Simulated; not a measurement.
**From LDA to G0W0: AlGaP2 (zincblende [001] superlattice)**

Wanted: the gap of AlGaP2 (zincblende [001] superlattice) with a many-body correction, and the time that it takes.

Method: LDA, then G0W0 on it, plane waves, PAW.

## Step 1: Set-up

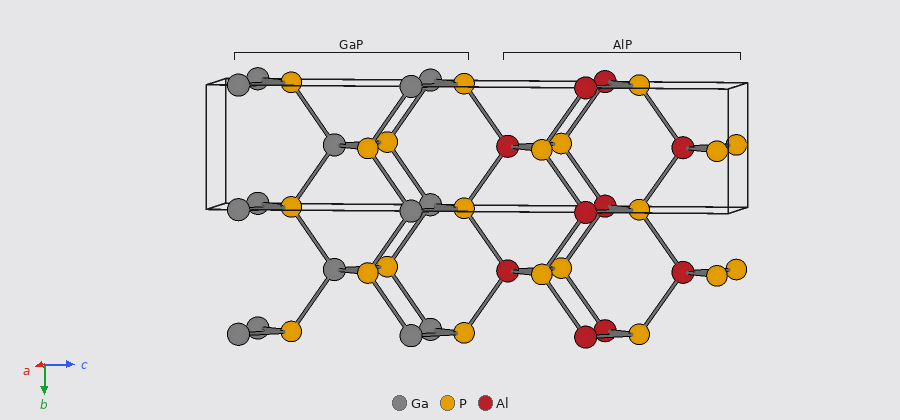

The cell as given, from the side, with the c axis across the page (gallium grey, phosphorus orange, aluminium red). 1×2×1 cells are drawn. Some periodic images of atoms are drawn too.

The cell holds 12 atoms: 3 Ga, 6 P and 3 Al. Cell: a = 3.830 Å, b = 3.830 Å, c = 16.219 Å, α = 90.0°, β = 90.0°, γ = 90.0°. It derives from GaP. Regions: GaP, 6 atoms (3 Ga and 3 P); AlP, 6 atoms (3 Al and 3 P). The structure's axis is c.

The structure was relaxed with LDA. The runs that relaxed it are not among those shown. The default PAW set here is soft_2. Its files were made with PBE.

## Step 2: Bands along the symmetry lines

Levels along a band path and on the mesh show where this functional puts the band edges.

This step: DFT, LDA, plane waves, PAW.

input.yaml reads:

```yaml
crystal:
  lattice:
    - [3.8303724008, 0.0, 0.0]
    - [0.0, 3.8303724008, 0.0]
    - [0.0, 0.0, 16.2185947148]
  atoms:
    - { symbol: Ga, position: [0.0, 0.0, 0.042932529] }
    - { symbol: P, position: [0.5, 0.0, 0.1256594997] }
    - { symbol: Ga, position: [0.5, 0.5, 0.2083142228] }
    - { symbol: P, position: [0.0, 0.5, 0.2909689459] }
    - { symbol: Ga, position: [0.0, 0.0, 0.3736959166] }
    - { symbol: P, position: [0.5, 0.0, 0.4567228948] }
    - { symbol: Al, position: [0.5, 0.5, 0.5403833102] }
    - { symbol: P, position: [0.0, 0.5, 0.6243133087] }
    - { symbol: Al, position: [0.0, 0.0, 0.7083142228] }
    - { symbol: P, position: [0.5, 0.0, 0.7923151369] }
    - { symbol: Al, position: [0.5, 0.5, 0.8762451354] }
    - { symbol: P, position: [0.0, 0.5, 0.9599055508] }
kpoints:
  mp_grid: { grid: [6, 6, 2] }
  band_path:
    path:
      - [[0.0, 0.0, 0.0], [0.0, 0.5, 0.0], [0.5, 0.5, 0.0], [0.0, 0.0, 0.0], [0.0, 0.0, 0.5], [0.0, 0.5, 0.5], [0.5, 0.5, 0.5], [0.0, 0.0, 0.5]]
      - [[0.0, 0.5, 0.0], [0.0, 0.5, 0.5]]
      - [[0.5, 0.5, 0.0], [0.5, 0.5, 0.5]]
    npoints: 10
hamiltonian:
  xc: lda
scf:
  occupations: { method: fermi_dirac, width: 0.02 }
  n_extra_bands: 8
output:
  eigenvalues: true
  write_density: true
  write_potential: true
  elf: true
  volumetric_format: npy
```

Launch:

```console
dft run input.yaml --threads 3 --pin off --max-ram 92160MiB --backend cuda --events-out ev --progress --plain --runs-dir out --devices 1 --max-vram 13GiB  # rebuilt from the run's record
```

Numbers of over 12 decimals in the logs are rounded to 6 here.

Output:

```text
scf.n_extra_bands = 8 over 39 filled bands (N_el = 78.0): the run solves 47 bands
GPUs: using 1 of 1 available (devices: 1).
Engine: dft, x86_64-unknown-linux-gnu
Pseudopotentials: kind: paw
Pseudopotential: Ga, paw, valence charge 13, recommended cutoff 420 eV (normal), Ga.paw
Pseudopotential: P, paw, valence charge 5, recommended cutoff 420 eV (normal), P.paw
Pseudopotential: Al, paw, valence charge 3, recommended cutoff 420 eV (normal), Al.paw
Functional definition: SPW92
  exchange = slater_x
  correlation = pw_c
device memory: the entry about to start is reckoned to put 3.1 GiB on a device that reports 36.8 GiB free (of which the cap on the GPU budget leaves the run 13.0 GiB)
GPU FFT provider: cuFFT
GPU libraries: cuBLAS 13.8.2, cuFFT 12.4.0, cuSOLVER 12.3.4
Crystal: 12 atoms, lattice volume = 237.955 Å³
Basis set: ecut = 420 eV, 4647 PW (Γ)
Bands: 47, of which v1, the nominal top of the filled ones, is band 39 counted from 1 (38 counted from 0)
Symmetry: 8 space group operations
Space group: P-4m2 (ITA 115), of the structure as read, at distance tolerance 6.2e-5 Å
k-points: 20 of 72
Non-local potential: Ga, projectors of the file, l = 0: 2, l = 1: 2, l = 2: 3, l = 3: 1
Non-local potential: P, projectors of the file, l = 0: 2, l = 1: 2, l = 2: 2
Non-local potential: Al, projectors of the file, l = 0: 2, l = 1: 2, l = 2: 1
PAW form: soft (Blöchl's): semilocal exchange-correlation on the pseudo side does not see the compensation charge
PAW frozen core: Ga, regenerated for the run's functional, and the local potential with it (the file was generated under x = pbe(κ = 0.804, μ = 0.219515), c = pbe(β = 0.066725))
PAW frozen core: P, regenerated for the run's functional, and the local potential with it (the file was generated under x = pbe(κ = 0.804, μ = 0.219515), c = pbe(β = 0.066725))
PAW frozen core: Al, regenerated for the run's functional, and the local potential with it (the file was generated under x = pbe(κ = 0.804, μ = 0.219515), c = pbe(β = 0.066725))
PAW one-centre angular grid: Ga, 590 points (default); XC on 64 Gauss nodes
PAW one-centre angular grid: P, 110 points (default); XC on 64 Gauss nodes
PAW one-centre angular grid: Al, 110 points (default); XC on 64 Gauss nodes
Initial density: superposition of atomic densities (neutral atoms: chi_scale 0, normalization atom), corrected by the library's trained network
Initial wavefunctions: pseudopotential atomic-orbital guess
GPU buffer pool allocated for 87480 grid points (all kernels)
GPU transforms: local potential and band sums: pruned to the plane-wave sphere, on 25×25×120
Functional: x = slater, c = lda
SCF iter   1: F=—  HF=-17021.406685 eV  |F-HF|=—  |Δ(HF+E_count)|=         —  Δρ=5.65e-3  dr2=7.82e-2  ethr=1.77e-3  ⟨swp⟩=10.7  Hψ=4697  notcnv=0
preconditioner: auto → Resta (q_TF=auto, 2.265 Å⁻¹)  ε∞=4.2  [insulator: Δε(μ)=1.309 eV  Ē_g=11.804 eV  σ=0.020 eV  W_gap=1.00  n_scr=46 (ndim 8)  ℏωp=21.3 eV  f_vac=0.000  D(μ)=0.00/eV (n_scr^D=0)  ε∞_Penn≈4.2]
SCF iter   2: F=—  HF=-17021.388237 eV  |F-HF|=—  |Δ(HF+E_count)|=   1.84e-2  Δρ=2.84e-3  dr2=1.63e-2  ethr=1.00e-4  ⟨swp⟩=2.8  Hψ=1514  notcnv=0  defer=80
SCF iter   3: F=—  HF=-17021.384668 eV  |F-HF|=—  |Δ(HF+E_count)|=   3.57e-3  Δρ=5.94e-4  dr2=1.73e-3  ethr=2.09e-5  ⟨swp⟩=2.8  Hψ=1412  notcnv=0  defer=80
SCF iter   4: F=—  HF=-17021.384487 eV  |F-HF|=—  |Δ(HF+E_count)|=   1.82e-4  Δρ=2.08e-4  dr2=1.33e-4  ethr=2.22e-6  ⟨swp⟩=3.2  Hψ=1893  notcnv=0  defer=80
SCF iter   5: F=—  HF=-17021.384431 eV  |F-HF|=—  |Δ(HF+E_count)|=   5.56e-5  Δρ=6.01e-5  dr2=1.15e-5  ethr=1.71e-7  ⟨swp⟩=2.4  Hψ=1640  notcnv=0  defer=80
SCF iter   6: F=—  HF=-17021.384497 eV  |F-HF|=—  |Δ(HF+E_count)|=   6.64e-5  Δρ=3.53e-5  dr2=2.78e-6  ethr=1.47e-8  ⟨swp⟩=2.0  Hψ=1726  notcnv=0  defer=80
SCF iter   7: F=—  HF=-17021.384496 eV  |F-HF|=—  |Δ(HF+E_count)|=   9.59e-7  Δρ=1.45e-5  dr2=4.19e-7  ethr=3.57e-9  ⟨swp⟩=2.0  Hψ=1568  notcnv=0  defer=80
SCF iter   8: F=-17021.384496 eV  HF=-17021.384496 eV  |F-HF|=2.48e-8  |Δ(HF+E_count)|=   5.37e-8  Δρ=3.43e-6  dr2=3.14e-8  ethr=1.28e-10  ⟨swp⟩=11.6  Hψ=3723  notcnv=0
SCF 1 converged in 8 iterations: F = -17021.384496 eV  dr2 = 3.14e-8
  greatest PAW one-centre occupation: 0.994 electrons in one spin orbital (limit 2), on the Ga atom at site 0 (counted from 0), in its partial waves of l = 2
device memory: the entry about to start is reckoned to put 3.3 GiB on a device that reports 40.5 GiB free (of which the cap on the GPU budget leaves the run 13.0 GiB)
NSCF: frozen V_eff on 93 k-points
SCF converged after 8 iterations
Free energy (F): -17021.384496 eV
Harris-Foulkes:  -17021.384496 eV  (|F-HF|=2.48e-8)
Internal energy: -17021.384496 eV  (E = F + TS)
E sigma→0 (E₀):  -17021.384496 eV
Fermi energy:    6.807333 eV
--- Per-component energies (eV) ---
  E_band       = -190.254406
  E_kinetic    = 846.636142
  E_local      = -11135.880035  (includes V_loc(G=0)·N_el)
  E_nonlocal   = 1526.677637
  E_hartree    = 5254.567953
  E_xc         = -694.607162
  E_vxc        = -632.890836  (∫ρ·V_xc dr)
  E_paw        = -10309.521548  (= ΣΔE_a)
  E_vpaw       = -1303.918746  (= ΣTr[D̂ρ^β])
  E_aug_tail   = -0.000350  (compensation charges beyond the density's cutoff)
  E_ewald      = -2515.313832
  E_core_change = 6.056698  (= ΣΔE_core)
  E_smearing   = -0.000000  (= −TS)
  E_closure    = 0.000000  (closes the sum)
  Σ components = -17021.384496   (vs F -17021.384496, Δ=0.00e0)
--- Band table (eV; the first three rows and the last of 20) ---
  k-point 0: bands = [... 35 lower, 5.2025, 6.1315, 6.1410, 6.1410, 7.4815, 7.8402, 7.9693, 8.1522, ... 4 higher]
  k-point 1: bands = [... 35 lower, 5.6723, 5.6723, 5.9711, 5.9711, 7.4652, 7.7826, 8.1912, 8.2433, ... 4 higher]
  k-point 2: bands = [... 35 lower, 5.3086, 5.4299, 5.6155, 6.0540, 7.9391, 8.5193, 8.5281, 9.0115, ... 4 higher]
  k-point 19: bands = [... 35 lower, 3.3749, 3.4233, 3.4406, 3.4406, 7.8906, 7.8906, 8.2601, 8.2601, ... 4 higher]
```

Run time: 8.3 s. Hardware: 1 × NVIDIA H100 80GB HBM3 (shared by 6 runs) with 3 threads of AMD EPYC 7R13 (Zen 3), shared host; peak memory 1 GiB.

In the SCF lines HF is the Harris–Foulkes energy and dr2 the Hartree energy of the density residual, in eV; the loop may stop once dr2 is under the threshold and the program's other checks hold. Hψ counts applications of the Hamiltonian.

Numbers from this step:

| Item | Value |
| --- | --- |
| filled bands | 39 |
| gap | 1.324 eV |
| valence top at | Γ |
| conduction bottom at | Z |
| least direct gap | 1.341 eV |

Over mesh and path the gap is 1.324 eV, from k = Γ to k = (0.000, 0.000, 0.500). The least direct gap found is 1.341 eV, at k = Γ.

Electronic bands along the path, in eV, zero at the top of the highest nominally filled band:

| point | band 36 | band 37 | band 38 | band 39 | band 40 | band 41 | band 42 | band 43 |
| --- | --- | --- | --- | --- | --- | --- | --- | --- |
| Γ | -0.94 | -0.01 | 0.00 | 0.00 | 1.34 | 1.70 | 1.83 | 2.01 |
| X | -1.05 | -1.04 | -1.01 | -1.01 | 2.31 | 2.53 | 2.62 | 2.97 |
| M | -2.51 | -2.50 | -2.50 | -2.48 | 1.36 | 1.36 | 1.80 | 2.12 |
| Γ | -0.94 | -0.01 | 0.00 | 0.00 | 1.34 | 1.70 | 1.83 | 2.01 |
| Z | -0.47 | -0.47 | -0.17 | -0.17 | 1.32 | 1.64 | 2.05 | 2.10 |
| R | -1.00 | -1.00 | -0.99 | -0.97 | 1.92 | 2.23 | 3.04 | 3.25 |
| A | -2.77 | -2.72 | -2.70 | -2.70 | 1.75 | 1.75 | 2.12 | 2.12 |
| Z | -0.47 | -0.47 | -0.17 | -0.17 | 1.32 | 1.64 | 2.05 | 2.10 |
| jump to X | -1.05 | -1.04 | -1.01 | -1.01 | 2.31 | 2.53 | 2.62 | 2.97 |
| R | -1.00 | -1.00 | -0.99 | -0.97 | 1.92 | 2.23 | 3.04 | 3.25 |
| jump to M | -2.51 | -2.50 | -2.50 | -2.48 | 1.36 | 1.36 | 1.80 | 2.12 |
| A | -2.77 | -2.72 | -2.70 | -2.70 | 1.75 | 1.75 | 2.12 | 2.12 |

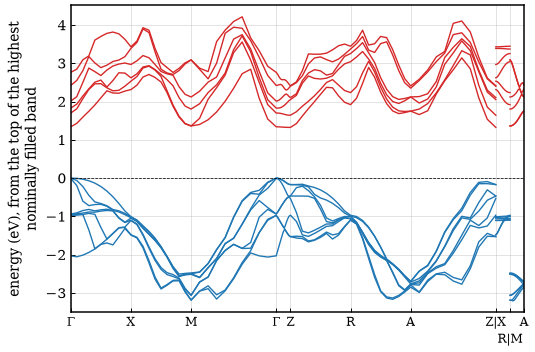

Electronic bands along the path; lines of filled and empty bands in two colours.

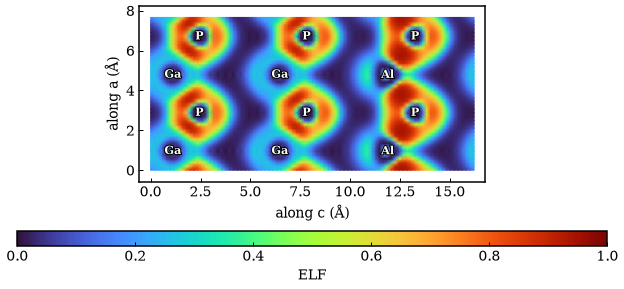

ELF in the ca plane at fractional y = 0.000, with atoms of Ga and P and Al within 0.2 Å of it. It is the smooth field of the valence electrons, not physical close to the nuclei. The map starts off the cell's origin, so that atoms lie inside it.

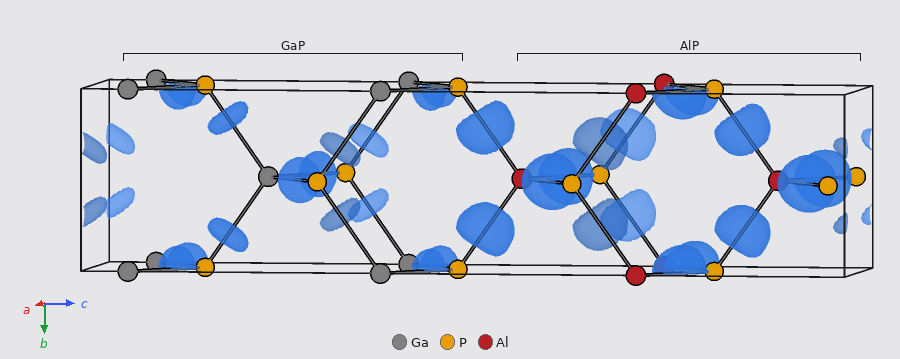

Surface of ELF = 0.85.

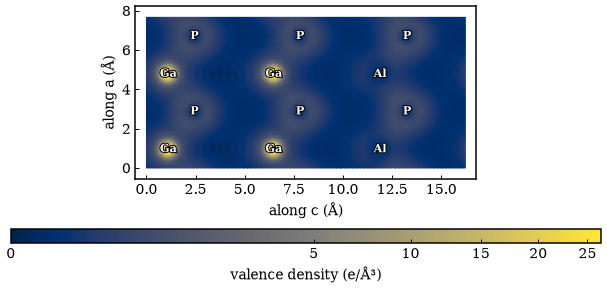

Valence density in the ca plane at fractional y = 0.000, with atoms of Ga and P and Al within 0.2 Å of it. It is the smooth field of the valence electrons, not physical close to the nuclei. The map starts off the cell's origin, so that atoms lie inside it. The colour scale is stretched toward low values.

(Continued in part 2 of 2.)

[Paths, hosts, dates, memory and timing lines, banners, echoed tables and standing remarks are left out of the program output.]

[Logs are printed without paths, hosts, clocks, repeated set-up lines and the standing remarks that a program may print on its own settings, such as how far it seeks lower states.]

[Runs of the session that timed out or met a known fault of the program may be left out.]

[Cells called generated may have been cut or substituted from an entry of the Crystallography Open Database or the Materials Project.]

[Hosts, paths, dates, database ids (printed as entryN), source tags and the programs' standing remarks are cut or masked in the printed files.]

[Where an RPA ε∞ is given, it is that of the G0W0 mesh and is not shown converged in it. Names of k-points follow the symmetry that the program found, which can be lower than the space group named. Band edges on a path are those of the sampled points; other points can move an edge, and change direct to indirect where valleys lie close.]

[Hybrid gaps are those of their k-mesh and are not shown converged in it.]
